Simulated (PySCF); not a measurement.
## Electronic structure of C$_{3}$H$_{8}$OSeSi in real space

Input

```
{"job": {"kind": "uv", "xc": "B3LYP", "basis": "def2-SVPD", "nstates": 8, "ntriplets": 3}, "charge": 0, "multiplicity": 1}
C      2.530532     0.962748     0.129407
C      1.679321    -0.044173     0.039088
O      0.340243     0.151653    -0.106140
C     -0.473673    -1.006142    -0.156004
Si    -2.262807    -0.362158    -0.363164
Se    -2.375668     1.496406     0.926205
H      2.196317     1.983473     0.088662
H      3.581637     0.783028     0.244104
H      1.999444    -1.080032     0.077223
H     -0.353457    -1.593794     0.761422
H     -0.183063    -1.642543    -0.997694
H     -3.213553    -1.351581     0.133921
H     -2.501166    -0.024197    -1.765008
H     -0.964785     1.726839     0.906073
```

Launched as:

```sh
OMP_NUM_THREADS=1 python probes_run.py task.json out
```

Geometry: GFN2-xTB.

All numbers below come from PySCF, B3LYP/def2-SVPD, SCF density, gas phase.

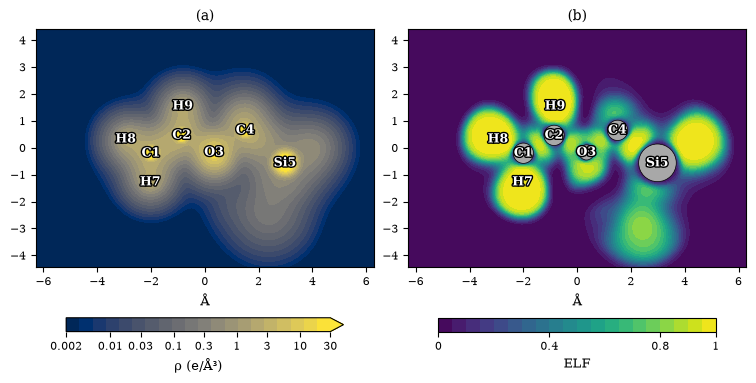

Figure 1. (a) total electron density; (b) electron localisation function on the plane of atoms C2, C1 and H8. Grey discs cover the atomic cores in the ELF map.

Describe what can be read from this map.

Atoms in the plane: C, O, Si and H.
C–C (1.32 Å): the density is about 2.4 e/Å³ at the midpoint; the ELF peaks at about 0.95 between the atoms (a short, multiple covalent bond).
C–O (1.36 Å): the density is about 2.3 e/Å³ at the midpoint, with its minimum of 1.9 e/Å³ about 0.5 Å from C; the ELF peaks at about 0.90 between the atoms, as expected for a shared but strongly polarised pair.
C–Si (1.91 Å): ρ at the midpoint is about 0.94 e/Å³; the ELF peaks at about 1 between the atoms; a shared electron pair.
C–H (1.07 Å): ρ at the midpoint is about 2 e/Å³; the ELF climbs to about 1 towards the hydrogen, as it does in any bond to H; an ordinary covalent bond to hydrogen.
C–O (1.42 Å): ρ is about 2 e/Å³ halfway, with its minimum of 1.7 e/Å³ about 0.5 Å from C; the ELF peaks at about 0.90 between the atoms, as expected for a polar covalent bond.
The ELF also peaks beside Se6 and O3, away from the bonds: lone-pair regions.

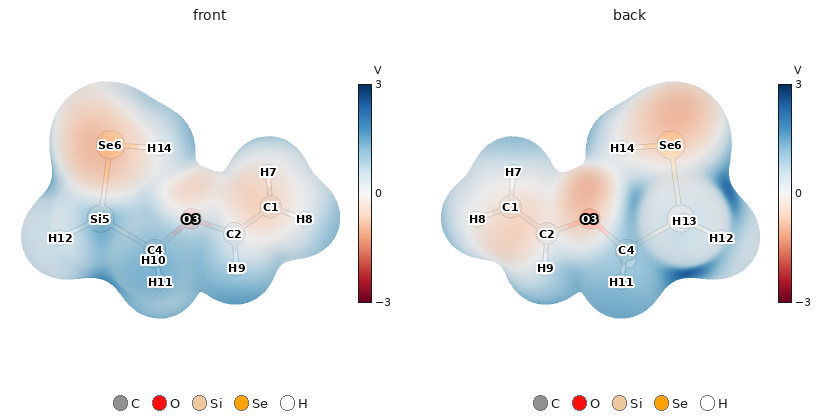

Figure 2. The molecular electrostatic potential painted on the density surface at 0.004 e/bohr³, seen from the front and from behind; the colour scale runs from red (negative) to blue (positive).

Describe the electrostatic potential map.

The most negative region (about −0.9 V) lies over O3 and Se6, the most positive (about +2.3 V) over Si5.

Timing: the TDDFT B3LYP/def2-SVPD run behind this (14 atoms in its input) took 83 s on one thread of Arm Neoverse N1, with a peak memory of 0.89 GiB. The host was shared with other jobs.
